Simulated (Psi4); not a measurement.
**Single-point calculation of SiH₃F**

SiH₃F, computed with wB97X-D/def2-TZVP, RKS (Psi4 1.11).

The geometry comes from this level: PBE0-D4/def2-TZVP.

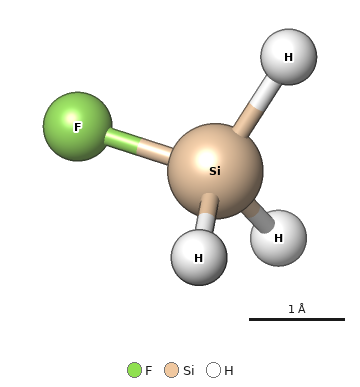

Figure 1. The structure (ball-and-stick view, seen at a tilt).

Input (run.py):
```python
import psi4

psi4.set_memory(1600000000)
psi4.set_num_threads(1)
psi4.core.set_output_file('output.dat', False)

molecule = psi4.geometry("""
0 1
F     -1.274600     0.162800     0.858000
Si     0.043300    -0.019300    -0.030700
H     -0.367800    -0.192600    -1.443700
H      0.768600    -1.217900     0.451600
H      0.880500     1.193400     0.123400
symmetry c1
""")

options = {'basis': 'def2-TZVP', 'scf_type': 'df', 'basis_guess': True}
psi4.set_options(options)

result = psi4.energy("wb97x-d", molecule=molecule)
print(f'wb97x-d energy: {result:.10f} Eh')
```

Hardware: 1 thread of AMD EPYC (Zen 5), 16 GiB of memory available, shared host.

Launch command:
```bash
python run.py
```

The program's output:
```
//>>>>>>>>>>>>>>>>>>>>>>>>>>>>>>>>>>>//
  //    Guess SCF, def2-sv_p_ Basis    //
  //<<<<<<<<<<<<<<<<<<<<<<<<<<<<<<<<<<<//

   => Loading Basis Set <=

    Name: DEF2-SV_P_
    Role: ORBITAL
    Keyword: BASIS

         ---------------------------------------------------------
                           SCF Castup computation                     => WB97X-D: Empirical Dispersion <=

    Chai and Head-Gordon Dispersion Correction

        s6 =       1.000000

         ---------------------------------------------------------
                                   SCF
                              RKS Reference
                        1 Threads,   1525 MiB Core
         ---------------------------------------------------------

  ==> Geometry <==

    Molecular point group: c1
    Full point group: C1

    Geometry (in Angstrom), charge = 0, multiplicity = 1:

       Center              X                  Y                   Z               Mass
    ------------   -----------------  -----------------  -----------------  -----------------
         F           -0.840336868553     0.116115153274     0.566668222700    18.998403162730
         SI           0.477563131447    -0.065984846726    -0.322031777300    27.976926534650
         H            0.066463131447    -0.239284846726    -1.735031777300     1.007825032230
         H            1.202863131447    -1.264584846726     0.160268222700     1.007825032230
         H            1.314763131447     1.146715153274    -0.167931777300     1.007825032230

  Running in c1 symmetry.

  Rotational constants: A =      2.81841  B =      0.47522  C =      0.47522 [cm^-1]
  Rotational constants: A =  84493.72043  B =  14246.69768  C =  14246.59312 [MHz]
  Nuclear repulsion =   63.042807224251995

  Charge       = 0
  Multiplicity = 1
  Electrons    = 26
  Nalpha       = 13
  Nbeta        = 13

  ==> Algorithm <==

  SCF Algorithm Type is DF.
  DIIS enabled.
  MOM disabled.
  Fractional occupation disabled.
  Guess Type is SAD.
  Energy threshold   = 1.00e-06
  Density threshold  = 1.00e-06
  Integral threshold = 1.00e-12

  ==> Primary Basis <==

  Basis Set: DEF2-SV_P_
    Blend: DEF2-SV_P_
    Number of shells: 20
    Number of basis functions: 38
    Number of Cartesian functions: 40
    Spherical Harmonics?: true
    Max angular momentum: 2

  ==> DFT Potential <==

   => LibXC <=

    Version 7.1.2

   => Composite Functional: WB97X-D <=

    wB97X-D Hyb-GGA Exchange-Correlation Functional

    Deriv               =              1
    GGA                 =           TRUE
    Meta                =          FALSE

    Exchange Hybrid     =           TRUE
    MP2 Hybrid          =          FALSE

   => Exchange-Correlation Functionals <=

    1.0000   wB97X-D range-separated functional

   => Exact (HF) Exchange <=

    0.7780            HF,LR [omega = 0.2000]
    0.2220               HF

   => LibXC Density Thresholds  <==

    XC_HYB_GGA_XC_WB97X_D:  1.00E-14

   => Molecular Quadrature <=

    Radial Scheme          =       TREUTLER
    Pruning Scheme         =           NONE
    Nuclear Scheme         =       TREUTLER

    Blocking Scheme        =         OCTREE
    BS radius alpha        =              1
    Pruning alpha          =              1
    Radial Points          =             75
    Spherical Points       =            302
    Total Points           =         109134
    Total Blocks           =            869
    Max Points             =            256
    Max Functions          =             38
    Weights Tolerance      =       1.00E-15

   => Loading Basis Set <=

    Name: (DEF2-SV_P_ AUX)
    Role: JKFIT
    Keyword: DF_BASIS_SCF

  ==> Integral Setup <==

  DFHelper Memory: AOs need 0.009 GiB; user supplied 1.011 GiB.
  SCF_SUBTYPE=INCORE selected. In-core MEM_DF algorithm will be used.
  Using in-core AOs.

  ==> MemDFJK: Density-Fitted J/K Matrices <==

    J tasked:                   Yes
    K tasked:                   Yes
    wK tasked:                  Yes
    Omega:                2.000E-01
    Memory [MiB]:              1035
    Algorithm:                 Core
    Schwarz Cutoff:           1E-12
    Mask sparsity (%):       0.1385
    Fitting Condition:        1E-10

   => Auxiliary Basis Set <=

  Basis Set: (DEF2-SV_P_ AUX)
    Blend: DEF2-UNIVERSAL-JKFIT
    Number of shells: 81
    Number of basis functions: 259
    Number of Cartesian functions: 308
    Spherical Harmonics?: true
    Max angular momentum: 4

  Cached 100.0% of DFT collocation blocks in 0.107 [GiB].

  Minimum eigenvalue in the overlap matrix is 1.9102179297E-02.
  Reciprocal condition number of the overlap matrix is 4.8509629666E-03.
    Using symmetric orthogonalization.

  ==> Pre-Iterations <==

  SCF Guess: Superposition of Atomic Densities via on-the-fly atomic UHF (no occupation information).

   -------------------------
    Irrep   Nso     Nmo
   -------------------------
     A         38      38
   -------------------------
    Total      38      38
   -------------------------

  ==> Iterations <==

                           Total Energy        Delta E     RMS |[F,P]|

   @DF-RKS iter SAD:  -390.44717140968510   -3.90447e+02   0.00000e+00
   @DF-RKS iter   1:  -390.92987712779728   -4.82706e-01   8.94916e-03 ADIIS/DIIS
   @DF-RKS iter   2:  -390.92272110270210    7.15603e-03   1.04187e-02 ADIIS/DIIS
   @DF-RKS iter   3:  -390.97052982980767   -4.78087e-02   3.56278e-04 ADIIS/DIIS
   @DF-RKS iter   4:  -390.97069590522091   -1.66075e-04   8.79012e-05 DIIS
   @DF-RKS iter   5:  -390.97071296464890   -1.70594e-05   1.90491e-05 DIIS
   @DF-RKS iter   6:  -390.97071348254644   -5.17898e-07   3.62671e-06 DIIS
   @DF-RKS iter   7:  -390.97071350749695   -2.49505e-08   2.93928e-07 DIIS
  Energy and wave function converged.

  ==> Post-Iterations <==

   Electrons on quadrature grid:
      Ntotal   =   25.9999947357 ; deviation = -5.264e-06

    Orbital Energies [Eh]
    ---------------------

    Doubly Occupied:

       1A    -66.300348     2A    -24.799120     3A     -5.435433
       4A     -3.785496     5A     -3.781621     6A     -3.781620
       7A     -1.263981     8A     -0.656294     9A     -0.540428
      10A     -0.534152    11A     -0.534150    12A     -0.429024
      13A     -0.429010

    Virtual:

      14A      0.086557    15A      0.150189    16A      0.150205
      17A      0.167374    18A      0.276327    19A      0.383210
      20A      0.383220    21A      0.531853    22A      0.539297
      23A      0.539309    24A      0.593149    25A      0.593157
      26A      0.649357    27A      0.927104    28A      0.977412
      29A      0.977463    30A      1.345545    31A      1.361142
      32A      1.361144    33A      1.742838    34A      3.161660
      35A      3.161710    36A      3.228853    37A      3.228853
      38A      3.607972

    Final Occupation by Irrep:
              A
    DOCC [    13 ]
    NA   [    13 ]
    NB   [    13 ]

  @DF-RKS Final Energy:  -390.97071350749695

   => Energetics <=

    Nuclear Repulsion Energy =             63.0428072242519946
    One-Electron Energy =                -667.5292849686102272
    Two-Electron Energy =                 236.8104207100594749
    DFT Exchange-Correlation Energy =     -23.2936560325703503
    Empirical Dispersion Energy =          -0.0010004406278252
    VV10 Nonlocal Energy =                  0.0000000000000000
    Total Energy =                       -390.9707135074969528

Computation Completed

  //>>>>>>>>>>>>>>>>>>>>>>>>>>>>>>>>>>>//
  //              WB97X-D              //
  //<<<<<<<<<<<<<<<<<<<<<<<<<<<<<<<<<<<//

   => Loading Basis Set <=

    Name: DEF2-TZVP
    Role: ORBITAL
    Keyword: BASIS

   => WB97X-D: Empirical Dispersion <=

    Chai and Head-Gordon Dispersion Correction

        s6 =       1.000000

         ---------------------------------------------------------
                                   SCF
                              RKS Reference
                        1 Threads,   1525 MiB Core
         ---------------------------------------------------------

  ==> Geometry <==

    Molecular point group: c1
    Full point group: C1

    Geometry (in Angstrom), charge = 0, multiplicity = 1:

       Center              X                  Y                   Z               Mass
    ------------   -----------------  -----------------  -----------------  -----------------
         F           -0.840336868553     0.116115153274     0.566668222700    18.998403162730
         SI           0.477563131447    -0.065984846726    -0.322031777300    27.976926534650
         H            0.066463131447    -0.239284846726    -1.735031777300     1.007825032230
         H            1.202863131447    -1.264584846726     0.160268222700     1.007825032230
         H            1.314763131447     1.146715153274    -0.167931777300     1.007825032230

  Running in c1 symmetry.

  Rotational constants: A =      2.81841  B =      0.47522  C =      0.47522 [cm^-1]
  Rotational constants: A =  84493.72043  B =  14246.69768  C =  14246.59312 [MHz]
  Nuclear repulsion =   63.042807224251995

  Charge       = 0
  Multiplicity = 1
  Electrons    = 26
  Nalpha       = 13
  Nbeta        = 13

  ==> Algorithm <==

  SCF Algorithm Type is DF.
  DIIS enabled.
  MOM disabled.
  Fractional occupation disabled.
  Guess Type is SAD.
  Energy threshold   = 1.00e-06
  Density threshold  = 1.00e-06
  Integral threshold = 1.00e-12

  ==> Primary Basis <==

  Basis Set: DEF2-TZVP
    Blend: DEF2-TZVP
    Number of shells: 36
    Number of basis functions: 86
    Number of Cartesian functions: 96
    Spherical Harmonics?: true
    Max angular momentum: 3

  ==> DFT Potential <==

   => LibXC <=

    Version 7.1.2

   => Composite Functional: WB97X-D <=

    wB97X-D Hyb-GGA Exchange-Correlation Functional

    Deriv               =              1
    GGA                 =           TRUE
    Meta                =          FALSE

    Exchange Hybrid     =           TRUE
    MP2 Hybrid          =          FALSE

   => Exchange-Correlation Functionals <=

    1.0000   wB97X-D range-separated functional

   => Exact (HF) Exchange <=

    0.7780            HF,LR [omega = 0.2000]
    0.2220               HF

   => LibXC Density Thresholds  <==

    XC_HYB_GGA_XC_WB97X_D:  1.00E-14

   => Molecular Quadrature <=

    Radial Scheme          =       TREUTLER
    Pruning Scheme         =           NONE
    Nuclear Scheme         =       TREUTLER

    Blocking Scheme        =         OCTREE
    BS radius alpha        =              1
    Pruning alpha          =              1
    Radial Points          =             75
    Spherical Points       =            302
    Total Points           =         109389
    Total Blocks           =            870
    Max Points             =            256
    Max Functions          =             86
    Weights Tolerance      =       1.00E-15

   => Loading Basis Set <=

    Name: (DEF2-TZVP AUX)
    Role: JKFIT
    Keyword: DF_BASIS_SCF

  Computing basis projection from DEF2-SV_P_ to DEF2-TZVP

  ==> Integral Setup <==

  DFHelper Memory: AOs need 0.045 GiB; user supplied 0.896 GiB.
  SCF_SUBTYPE=INCORE selected. In-core MEM_DF algorithm will be used.
  Using in-core AOs.

  ==> MemDFJK: Density-Fitted J/K Matrices <==

    J tasked:                   Yes
    K tasked:                   Yes
    wK tasked:                  Yes
    Omega:                2.000E-01
    Memory [MiB]:               917
    Algorithm:                 Core
    Schwarz Cutoff:           1E-12
    Mask sparsity (%):       0.1622
    Fitting Condition:        1E-10

   => Auxiliary Basis Set <=

  Basis Set: (DEF2-TZVP AUX)
    Blend: DEF2-UNIVERSAL-JKFIT
    Number of shells: 81
    Number of basis functions: 259
    Number of Cartesian functions: 308
    Spherical Harmonics?: true
    Max angular momentum: 4

  Cached 100.0% of DFT collocation blocks in 0.221 [GiB].

  Minimum eigenvalue in the overlap matrix is 4.7771035672E-03.
  Reciprocal condition number of the overlap matrix is 9.9111368166E-04.
    Using symmetric orthogonalization.

  ==> Pre-Iterations <==

  SCF Guess: Orbitals guess was supplied from a previous computation.

   -------------------------
    Irrep   Nso     Nmo
   -------------------------
     A         86      86
   -------------------------
    Total      86      86
   -------------------------

  ==> Iterations <==

                           Total Energy        Delta E     RMS |[F,P]|

   @DF-RKS iter   0:  -391.13504197834118   -3.91135e+02   1.99070e-02
   @DF-RKS iter   1:  -391.21310475998627   -7.80628e-02   4.62049e-04 ADIIS/DIIS
   @DF-RKS iter   2:  -391.21365806277225   -5.53303e-04   1.87040e-04 ADIIS/DIIS
   @DF-RKS iter   3:  -391.21371091928467   -5.28565e-05   6.12705e-05 DIIS
   @DF-RKS iter   4:  -391.21371778975538   -6.87047e-06   3.58081e-05 DIIS
   @DF-RKS iter   5:  -391.21372036890671   -2.57915e-06   2.29616e-06 DIIS
   @DF-RKS iter   6:  -391.21372040906266   -4.01560e-08   4.30494e-07 DIIS
  Energy and wave function converged.

  ==> Post-Iterations <==

   Electrons on quadrature grid:
      Ntotal   =   25.9999887852 ; deviation = -1.121e-05

    Orbital Energies [Eh]
    ---------------------

    Doubly Occupied:

       1A    -66.299307     2A    -24.799441     3A     -5.423019
       4A     -3.769040     5A     -3.765888     6A     -3.765888
       7A     -1.290535     8A     -0.659968     9A     -0.545324
      10A     -0.540492    11A     -0.540491    12A     -0.430935
      13A     -0.430921

    Virtual:

      14A      0.063149    15A      0.124245    16A      0.124255
      17A      0.134552    18A      0.233224    19A      0.233227
      20A      0.273864    21A      0.302734    22A      0.302746
      23A      0.319901    24A      0.378316    25A      0.378322
      26A      0.481006    27A      0.536438    28A      0.619107
      29A      0.619122    30A      0.723662    31A      0.749922
      32A      0.749926    33A      0.956429    34A      0.997437
      35A      0.997449    36A      1.014501    37A      1.051789
      38A      1.051873    39A      1.079126    40A      1.096452
      41A      1.096465    42A      1.176801    43A      1.258418
      44A      1.258430    45A      1.357651    46A      1.413403
      47A      1.413412    48A      1.578463    49A      1.900381
      50A      1.900404    51A      1.954900    52A      1.954921
      53A      2.016696    54A      2.142436    55A      2.207825
      56A      2.207846    57A      2.367805    58A      2.389481
      59A      2.389515    60A      2.596689    61A      2.596702
      62A      2.643664    63A      2.724650    64A      2.889007
      65A      2.889055    66A      3.400161    67A      3.400166
      68A      3.766786    69A      4.105835    70A      6.195216
      71A      6.195266    72A      6.335596    73A      6.958290
      74A      6.960725    75A      6.969409    76A      6.969426
      77A      7.006431    78A      7.006431    79A      7.185411
      80A      8.400388    81A      8.400633    82A      8.656454
      83A      8.656456    84A      8.826059    85A     11.040548
      86A     56.965977

    Final Occupation by Irrep:
              A
    DOCC [    13 ]
    NA   [    13 ]
    NB   [    13 ]

  @DF-RKS Final Energy:  -391.21372040906266

   => Energetics <=

    Nuclear Repulsion Energy =             63.0428072242519946
    One-Electron Energy =                -668.0189005813482481
    Two-Electron Energy =                 237.0759272548641263
    DFT Exchange-Correlation Energy =     -23.3125538662026770
    Empirical Dispersion Energy =          -0.0010004406278252
    VV10 Nonlocal Energy =                  0.0000000000000000
    Total Energy =                       -391.2137204090626028

Computation Completed

Properties will be evaluated at   0.000000,   0.000000,   0.000000 [a0]

Properties computed using the SCF density matrix

 Multipole Moments:

 ------------------------------------------------------------------------------------
     Multipole            Electronic (a.u.)      Nuclear  (a.u.)        Total (a.u.)
 ------------------------------------------------------------------------------------

 L = 1.  Multiply by 2.5417464519 to convert [e a0] to [Debye]
 Dipole X            :         -2.8122322            3.2256518            0.4134196
 Dipole Y            :          0.3887301           -0.4457978           -0.0570676
 Dipole Z            :          1.8966343           -2.1753133           -0.2786790
 Magnitude           :                                                    0.5018311

 ------------------------------------------------------------------------------------

	total time  =          3 seconds =       0.05 minutes
```

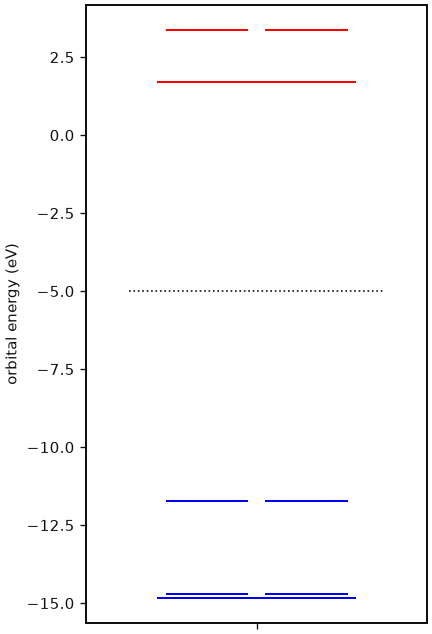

Figure 2. Orbital energies near the frontier; the dotted line parts filled from empty levels, and levels within 0.02 eV of each other stand side by side. Highest filled −11.73 eV, lowest empty 1.72 eV, 13.45 eV apart.

Key numbers:

```csv
quantity,value
outcome,converged
total energy,−391.213720 hartree
dispersion energy,−0.001000 hartree
basis functions,86
HOMO,−11.73 eV
LUMO,1.72 eV
dipole moment,1.28 D
wall time,3.3 s
peak memory,0.49 GiB
```
